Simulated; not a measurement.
# Electron bands of RhCl₃ monolayer in an electric field

RhCl₃ monolayer, with a = 5.995 Å in the plane. Computed with PBE (a plane-wave cutoff of 420 eV and 12 × 12 × 1 k-points). The field stands at right angles to the layer. Each panel has its zero at its own valence-band top.

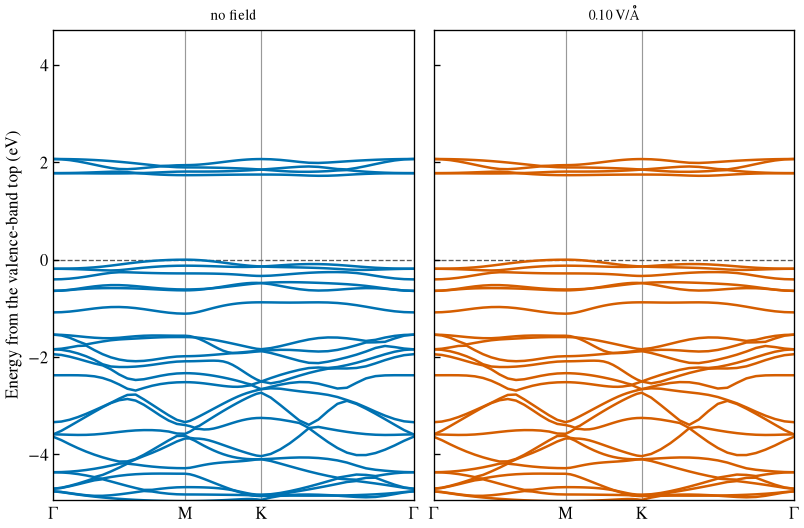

| field | gap on the path (eV) | smallest vertical gap (eV) | valence top | conduction bottom |
| --- | --- | --- | --- | --- |
| no field | 1.72 | 1.74 | M | between K and Γ (about 38 % of the way from K) |
| 0.10 V/Å | 1.72 | 1.74 | M | between K and Γ (about 38 % of the way from K) |

The gap on this path changes by less than 0.01 eV. Gaps from PBE tend to fall short of measured ones, often by a third or more. The run leaves out spin–orbit coupling, which splits some of these bands by up to a few tenths of an eV.

Run times and hardware (PBE-D3(BJ), RhCl3, 8 atoms, k-mesh 12×12×1, cutoff 420 eV), all on 2 threads of Arm Neoverse V2, shared host:

| run | wall time |
| --- | --- |
| SCF, bands and DOS | 55 s |
| SCF and bands | 56 s |
